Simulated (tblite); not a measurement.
**Frequency calculation, with input and output: BH3F (charge −1)**

The run: frequency calculation of BH3F, charge −1, SMILES [BH3-]F. Method and program: GFN2-xTB harmonic vibrations, gas phase (tblite 0.8.0).

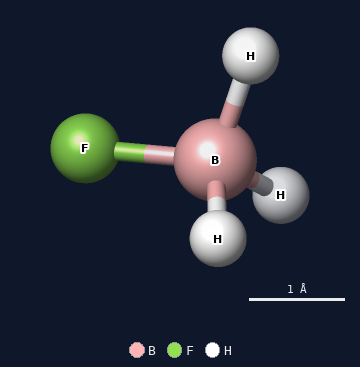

Fig. 1: The input geometry (ball-and-stick view, seen at a tilt).

## Input file
```
{"job": {"kind": "ir", "xc": "GFN2-xTB", "basis": "xTB"}, "charge": -1, "multiplicity": 1}
B     -0.052417     0.011981    -0.004191
F      1.366661    -0.259324    -0.070119
H     -0.363282     0.163921     1.173125
H     -0.281799     1.032810    -0.645409
H     -0.651918    -0.943683    -0.487776
```

The first line tells a small driver script what to run in tblite; the rest is the geometry in Å.

Run on 1 CPU thread, shared host.

Launched with:
```bash
OMP_NUM_THREADS=1 python <driver script> task.json out
```

## The program's output
```
mode    cm-1     km/mol
  1     760.9     86.64
  2     953.3    119.35
  3     953.4    119.55
  4    1185.9    411.11
  5    1245.6    171.44
  6    1245.9    171.39
  7    2073.1    713.59
  8    2074.8    713.66
  9    2209.9    176.76
ZPE 75.979  H(298)-E 86.487  G(298)-E 19.226 kJ/mol  S 225.59 J/(mol K)
```

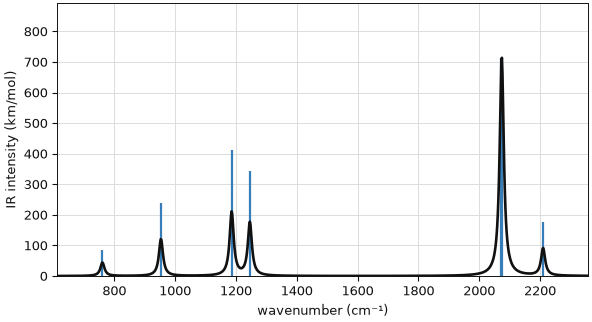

Fig. 2: Harmonic infrared spectrum, unscaled: sticks (degenerate modes added up, dark ones marked on the axis) with a Lorentzian envelope of 16 cm⁻¹ full width, scaled to the tallest stick. 9 modes from 761 to 2210 cm⁻¹, none imaginary. The strongest line is at 2075 cm⁻¹ (714 km/mol). All modes, in cm⁻¹ (km/mol): 761 (87), 953 (119), 953 (120), 1186 (411), 1246 (171), 1246 (171), 2073 (714), 2075 (714), 2210 (177).

## Results in brief

```json
{"quantity": "outcome", "value": "converged"}
{"quantity": "total energy", "value": "−210.7216 eV"}
{"quantity": "zero-point energy", "value": "18.1590 kcal/mol"}
{"quantity": "peak memory", "value": "0.19 GiB"}
```

The GFN2-xTB harmonic vibrations run behind this (5 atoms in its input) took 0.05 s of wall time on one thread of Arm Neoverse V2. The machine was shared with other jobs, which can slow a run.
